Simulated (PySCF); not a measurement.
NMR shielding calculation of C$_{4}$H$_{12}$F$_{2}$O$_{3}$Si$_{2}$

System: C$_{4}$H$_{12}$F$_{2}$O$_{3}$Si$_{2}$, SMILES F[C@H](CO[SiH3])OC[C@H](F)O[SiH3].
Method: GIAO PBE0/6-31G* NMR shielding, non-relativistic, gas phase (PySCF 2.14.0).

The geometry comes from this level: GFN2-xTB. Figures and captions count atoms from 1; the log counts them from 0 in places.

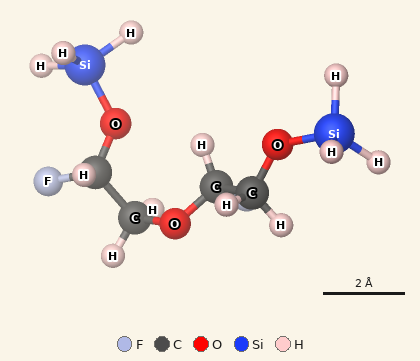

**Figure 1.** The input geometry (ball-and-stick view, seen at a tilt).

Input
```
{"job": {"xc": "PBE0", "basis": "6-31G*", "kind": "nmr", "pop": false}, "charge": 0, "multiplicity": 1}
F     -3.482355    -1.534590    -0.377981
C     -2.218355    -1.065291    -0.073729
C     -1.263735    -1.533053    -1.180859
O      0.081369    -1.537985    -0.742857
C      0.698295    -0.304428    -0.730780
F      0.873439     0.120951    -2.036942
C      2.063231    -0.430567    -0.053463
O      2.424772     0.789605     0.492590
Si     3.909962     1.378288     0.793690
O     -2.236622     0.284928     0.028991
Si    -3.263972     1.239345     0.887239
H     -1.950695    -1.542070     0.884587
H     -1.501684    -2.568018    -1.434230
H     -1.391572    -0.896929    -2.062888
H      0.098027     0.479188    -0.245580
H      2.789375    -0.774998    -0.796557
H      1.978562    -1.190591     0.731825
H      4.722690     1.402967    -0.424264
H      3.525061     2.687407     1.289221
H      4.607444     0.554058     1.786422
H     -4.631404     1.065035     0.409356
H     -2.653076     2.515893     0.558654
H     -3.183511     0.887842     2.307633
```

The first line tells a small driver script what to run in PySCF; the rest is the geometry in Å.

Launch command:
```bash
OMP_NUM_THREADS=1 python <driver script> task.json out
```

What the program printed
```
coarse grid: 20464 points
cycle   1  E = -1162.9359643909  dE =  1.491e+00  |g| = 1.157e+00  |ddm| = 4.319e+00
cycle   2  E = -1162.6597061743  dE =  2.763e-01  |g| = 1.698e+00  |ddm| = 2.116e+00
cycle   3  E = -1163.1723407714  dE = -5.126e-01  |g| = 9.921e-02  |ddm| = 1.367e+00
cycle   4  E = -1163.1735262506  dE = -1.185e-03  |g| = 6.520e-02  |ddm| = 1.294e-01
cycle   5  E = -1163.1742621055  dE = -7.359e-04  |g| = 1.019e-02  |ddm| = 5.386e-02
cycle   6  E = -1163.1742817180  dE = -1.961e-05  |g| = 2.881e-03  |ddm| = 1.021e-02
cycle   7  E = -1163.1742834723  dE = -1.754e-06  |g| = 5.677e-04  |ddm| = 2.616e-03
final grid: 189984 points
cycle   8  E = -1163.0946618601  dE = -2.991e-05  |g| = 1.247e-02  |ddm| = 2.454e-02
cycle   9  E = -1163.0946350413  dE =  2.682e-05  |g| = 1.761e-02  |ddm| = 2.041e-02
cycle  10  E = -1163.0946915725  dE = -5.653e-05  |g| = 7.996e-04  |ddm| = 1.178e-02
cycle  11  E = -1163.0946917131  dE = -1.406e-07  |g| = 2.311e-04  |ddm| = 9.424e-04
cycle  12  E = -1163.0946917229  dE = -9.833e-09  |g| = 9.409e-05  |ddm| = 2.660e-04
cycle  13  E = -1163.0946917244  dE = -1.440e-09  |g| = 2.005e-05  |ddm| = 7.909e-05
cycle  14  E = -1163.0946917244  dE = -7.276e-11  |g| = 4.042e-06  |ddm| = 1.956e-05
```

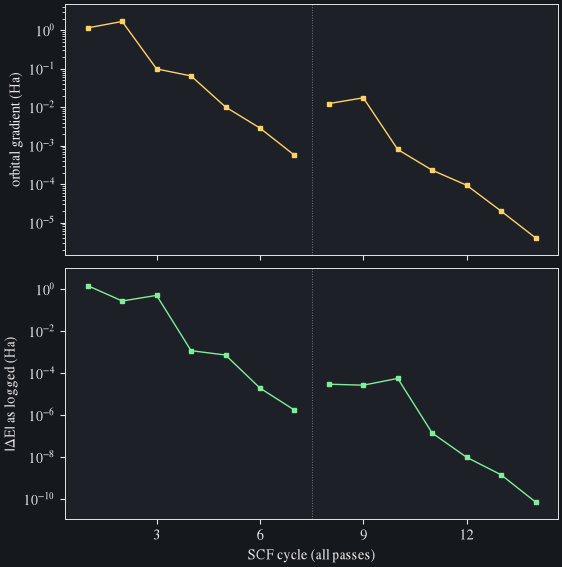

**Figure 2.** Convergence of the self-consistent field: orbital gradient and size of the energy change against the SCF cycle. The dotted line marks the change from a coarse to the final integration grid. The first 7 cycles use a coarse grid, the final grid takes over at cycle 8, and the field converges after 14 cycles in all.

```
converged SCF energy = -1163.0946917244

GIAO shielding tensors (ppm)
atom      isotropic    diamagn.    paramagn.     s11        s22        s33       span
  0 F      333.319     467.900    -134.581    245.603    353.499    400.853    155.250
  1 C       91.991     245.965    -153.973     75.748     87.956    112.270     36.522
  2 C      128.606     243.288    -114.682    106.171    120.589    159.058     52.887
  3 O      265.082     393.650    -128.568    210.576    283.312    301.358     90.783
  4 C       86.697     247.187    -160.490     69.665     92.289     98.137     28.472
  5 F      349.623     471.951    -122.328    276.767    366.898    405.205    128.438
  6 C      127.927     247.395    -119.468    107.805    118.271    157.704     49.899
  7 O      333.051     396.556     -63.505    290.721    350.750    357.683     66.962
  8 Si     422.557     883.437    -460.881    379.572    389.760    498.338    118.766
  9 O      267.736     398.142    -130.407    211.104    269.100    323.003    111.899
 10 Si     425.449     882.822    -457.373    392.654    400.963    482.731     90.077
 11 H       26.461      30.602      -4.141     24.089     26.547     28.746      4.658
 12 H       28.627      28.929      -0.302     23.613     29.510     32.759      9.146
 13 H       28.276      29.376      -1.100     24.507     28.590     31.729      7.222
 14 H       26.279      33.111      -6.832     21.944     26.252     30.642      8.698
 15 H       28.662      30.730      -2.068     24.469     29.807     31.710      7.241
 16 H       28.509      31.513      -3.004     23.792     29.651     32.084      8.292
 17 H       27.176      29.270      -2.095     23.588     25.797     32.143      8.555
 18 H       27.235      30.352      -3.117     23.301     25.711     32.694      9.393
 19 H       27.209      29.059      -1.850     23.636     25.488     32.503      8.867
 20 H       27.071      28.523      -1.452     23.154     25.717     32.340      9.186
 21 H       27.147      30.936      -3.789     23.258     26.064     32.119      8.861
 22 H       27.046      30.007      -2.961     23.680     25.404     32.052      8.372
```

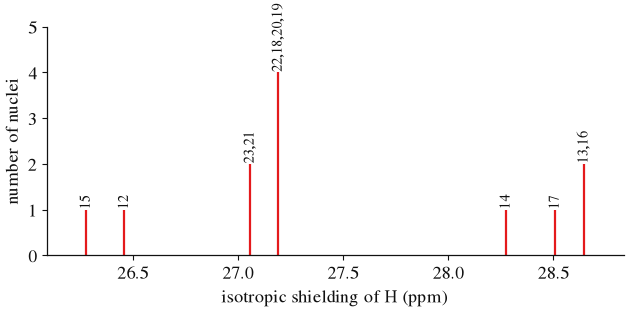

**Figure 3.** Isotropic shieldings of the hydrogen nuclei in this fixed geometry, labelled by atom number; shielding grows to the right, so chemical shift grows to the left. The least shielded is H15 (26.3 ppm), the most shielded H16 (28.7 ppm).

Results in brief

- outcome: converged
- total energy: −1163.094692 hartree
- HOMO: −7.86 eV
- LUMO: 0.40 eV
- dipole moment: 1.50 D
- isotropic shielding, F: 333.3 to 349.6 ppm
- isotropic shielding, C: 86.7 to 128.6 ppm
- isotropic shielding, O: 265.1 to 333.1 ppm
- isotropic shielding, Si: 422.6 to 425.4 ppm
- isotropic shielding, H: 26.3 to 28.7 ppm
- hardware: 1 CPU thread, shared host
- wall time: 41 s
- peak memory: 1 GiB

Hardware: one thread of Arm Neoverse V1. The machine was shared with other jobs.
